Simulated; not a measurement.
A series of calculations on Li₆₃CrO₃₂

**1. Relaxation**

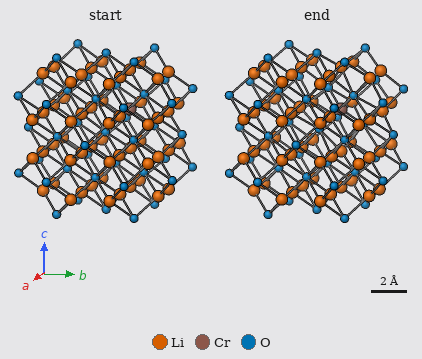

The structure of a defect cell of composition Li63CrO32 (cell charge +3) before (left) and after (right) a relaxation, at one scale.

A ball-and-stick model of the atoms within 5.8 Å of the atom that moves most (axes of the cell of the calculation (origin shifted)), seen slightly off an axis.

Computed with an electronic-structure code, DFT, PBEsol, PAW, plane waves. (plane-wave cutoff 420 eV; k-point mesh 1 × 1 × 1; mesh shifted by (0.25, 0.25, 0.25); no spin polarisation; atoms relaxed in a fixed cell; force threshold 0.03 eV/Å; at most 80 steps)

Q: What changed between the two?

A: After 4 geometry steps the energy has fallen by 4.147 eV per cell of the calculation. Largest force component: 2.2 eV/Å at the start, 0.028 eV/Å at the end. The atom that moves furthest is an O atom (0.24 Å roughly along [−1 1 1]). Largest moves by element: O 0.24 Å, Li 0.21 Å, Cr 0.01 Å. The cell doesn't change. Near-neighbour distances that change, for instance: Li–O 1.903 → 2.297 Å, Li–O 1.948 → 2.299 Å, Li–O 1.967 → 2.295 Å, Li–O 2.055 → 2.301 Å. Bond angles that change, for instance: O–Li–O 112.0° → 90.3°, O–Li–O 110.0° → 90.3°, O–Li–O 109.1° → 90.3°.

Limits of the set-up: an element that often carries a moment was run without spin polarisation; the cell is charged, on a uniform background, and energies carry no finite-size correction.

**2. Relaxation**

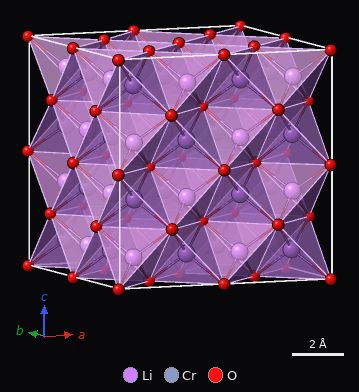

This is the input geometry for a relaxation of a defect cell of composition Li₆₃CrO₃₂. Style: polyhedral. Shown: the cell of the calculation (origin shifted), slightly off an axis.

Computed with an electronic-structure code, DFT, PBEsol, PAW, plane waves.

Settings: plane-wave cutoff 420 eV; k-point mesh 1 × 1 × 1; mesh shifted by (0.25, 0.25, 0.25); collinear spin; atoms relaxed in a fixed cell; force threshold 0.03 eV/Å; at most 80 steps.

```
Li Cr O
1.0
     9.15977    0.00000    0.00000
     0.00000    9.15977    0.00000
     0.00000    0.00000    9.15977
Li Cr O
63 1 32
Direct
  0.37376 0.12720 0.12636
  0.37702 0.12845 0.62674
  0.37755 0.62621 0.12993
  0.87481 0.12095 0.12137
  0.87627 0.12387 0.62169
  0.87418 0.62650 0.12582
  0.87750 0.62321 0.62349
  0.12440 0.37623 0.12764
  0.12373 0.37617 0.62305
  0.12430 0.87688 0.12416
  0.12795 0.87128 0.62941
  0.61874 0.37620 0.12418
  0.62175 0.37568 0.62695
  0.62255 0.87607 0.12480
  0.62754 0.87403 0.62550
  0.12111 0.11862 0.37529
  0.12586 0.12694 0.87763
  0.12540 0.62434 0.37807
  0.12329 0.62159 0.87666
  0.62528 0.12405 0.37369
  0.62692 0.12546 0.87576
  0.62969 0.62402 0.37522
  0.62350 0.62807 0.87433
  0.12166 0.12563 0.12334
  0.12753 0.12838 0.62796
  0.12480 0.61921 0.12518
  0.12518 0.62622 0.62610
  0.62565 0.12606 0.12474
  0.62840 0.12801 0.62533
  0.62621 0.62730 0.12575
  0.62208 0.62399 0.62375
  0.37530 0.37298 0.37589
  0.37737 0.37270 0.87605
  0.37251 0.87635 0.37442
  0.37749 0.87587 0.87625
  0.87768 0.37232 0.37511
  0.87232 0.37361 0.87296
  0.87161 0.87616 0.37643
  0.87721 0.87668 0.87659
  0.37250 0.37428 0.12568
  0.37576 0.37186 0.62440
  0.37327 0.87569 0.12511
  0.38150 0.87444 0.62392
  0.87357 0.37368 0.12307
  0.87639 0.37591 0.62269
  0.87377 0.87133 0.12494
  0.87139 0.87629 0.62675
  0.37162 0.12457 0.37626
  0.37116 0.12822 0.87240
  0.37455 0.62816 0.37648
  0.37364 0.62279 0.87692
  0.87674 0.12651 0.37563
  0.87920 0.12547 0.87482
  0.87718 0.62764 0.37643
  0.87543 0.62321 0.87368
  0.12451 0.37464 0.37446
  0.12826 0.37668 0.87342
  0.12348 0.87876 0.37538
  0.11949 0.87447 0.87860
  0.62387 0.37799 0.37939
  0.62512 0.37609 0.87816
  0.62562 0.87689 0.37570
  0.62186 0.87340 0.87486
  0.37489 0.62432 0.62579
  0.99992 0.99593 0.99949
  0.00362 0.00035 0.49589
  0.00258 0.50329 0.00066
  0.00245 0.49973 0.49830
  0.50089 0.00055 0.99953
  0.50264 0.99868 0.50369
  0.49688 0.50252 0.99980
  0.50159 0.49933 0.49551
  0.24767 0.25031 0.00155
  0.24873 0.25005 0.49817
  0.24825 0.75085 0.99947
  0.25549 0.74996 0.50312
  0.74959 0.24810 0.00026
  0.75046 0.25256 0.49928
  0.75080 0.75274 0.99959
  0.75076 0.74940 0.50028
  0.24962 0.99695 0.25023
  0.24990 0.99937 0.75143
  0.25191 0.49883 0.25235
  0.25201 0.50154 0.75004
  0.74891 0.00082 0.25270
  0.75487 0.99913 0.74735
  0.75393 0.50069 0.24913
  0.75190 0.50500 0.75153
  0.00227 0.24876 0.25139
  0.99939 0.24852 0.74843
  0.99984 0.75393 0.24777
  0.00185 0.75164 0.75125
  0.50279 0.25166 0.24959
  0.50424 0.25212 0.75062
  0.50228 0.74874 0.24982
  0.50126 0.75148 0.74905
```

### Where does the relaxation end?

The atom that moves furthest is O76 (0.16 Å roughly along [−2 1 −2]). Largest moves by element: O 0.16 Å, Li 0.12 Å, Cr 0.01 Å. The cell doesn't change. Some distances before and after: Cr64–O76 1.945 → 2.096 Å, Li58–O76 2.055 → 1.912 Å, Li7–Li31 2.340 → 2.198 Å, Cr64–O84 1.956 → 2.096 Å. Among the angles between lasting bonds that change: O80–Li31–O88 107.2° → 113.3°, O76–Li34–O81 111.7° → 106.7°, O86–Li15–O96 110.6° → 106.7°. The energy falls by 0.936 eV per cell of the calculation in 3 geometry steps. Largest force component: 1.4 eV/Å at the start, 0.005 eV/Å at the end. Cost: 4 s on 1 × NVIDIA GB200 with 8 threads of Arm Neoverse-V2, peak memory 1.9 GiB.

History of the run:

```tsv
step	E − E(0), meV/atom	largest force component, eV/Å
0	0.00	1.4061
1	-5.92	0.8223
2	-9.70	0.0710
3	-9.75	0.0050
```

The end point in the same view:

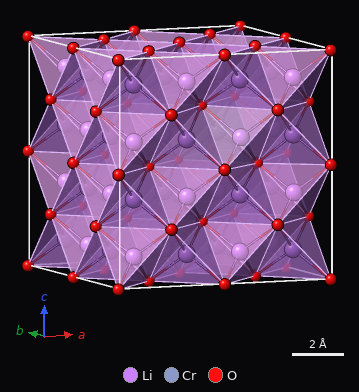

**3. Defect**

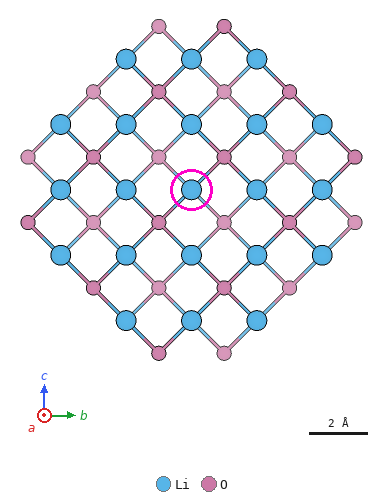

Perfect Li₂O. The picture is a ball-and-stick view of the atoms within 6.0 Å of one point, in a slice 5.0 Å thick across the line of sight, seen along the a axis.

Method: DFT, PBEsol, PAW, plane waves. Set-up: plane-wave cutoff 420 eV; k-point mesh 1 × 1 × 1; mesh shifted by (0.25, 0.25, 0.25); collinear spin. Fermi-Dirac smearing of 0.01 eV. A uniform background neutralises the charged cell. The axes drawn are those of the host's conventional cell.

A lithium atom is replaced by chromium at the ringed place, in charge state +3. The supercell has 96 sites, and the atoms are relaxed at the host's cell.

How do the neighbours respond?

Answer. In the host the Li atom has 4 O at 1.98 Å, 6 Li at 2.29 Å; the Cr atom ends with 4 O at 1.78 Å. Of the host's atoms, an oxygen atom moves furthest from its site, by 0.21 Å. The cell's net moment is 2.00 μB.

The relaxed defect, seen from the same direction:

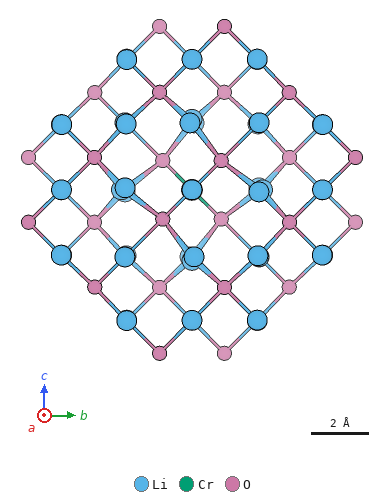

Limits of the set-up: the cell is charged, on a uniform background, and energies carry no finite-size correction.

**4. Defect**

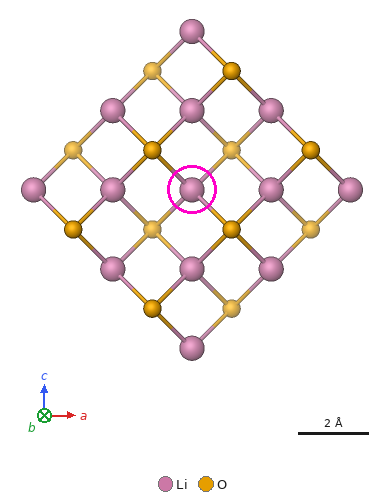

Perfect Li$_{2}$O. Style: ball-and-stick. Shown: the atoms within 4.6 Å of one point, in a slice 4.2 Å thick across the line of sight, along the b axis.

Method: DFT, PBEsol, PAW, plane waves. Settings: plane-wave cutoff 420 eV; k-point mesh 1 × 1 × 1; mesh shifted by (0.25, 0.25, 0.25); collinear spin. Fermi-Dirac smearing of 0.01 eV. The axes drawn are those of the host's conventional cell.

A lithium atom is replaced by chromium at the ringed place, in charge state 0. The supercell has 96 sites, and the atoms are relaxed at the host's cell.

Q: How do the neighbours respond?

A: In the host the Li atom has 4 O at 1.98 Å, 6 Li at 2.29 Å; the Cr atom ends with 4 O at 2.09 to 2.10 Å, 6 Li at 2.38 Å. Of the host's atoms, an oxygen atom moves furthest from its site, by 0.11 Å. The cell's net moment is 5.00 μB.

The relaxed defect, seen from the same direction:

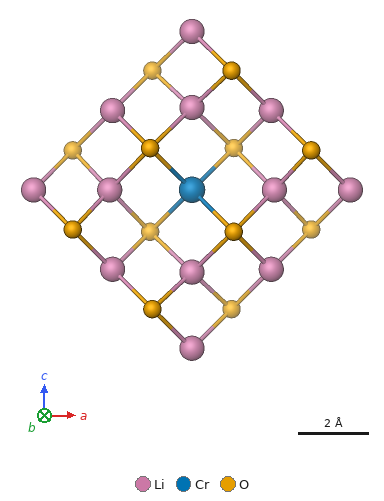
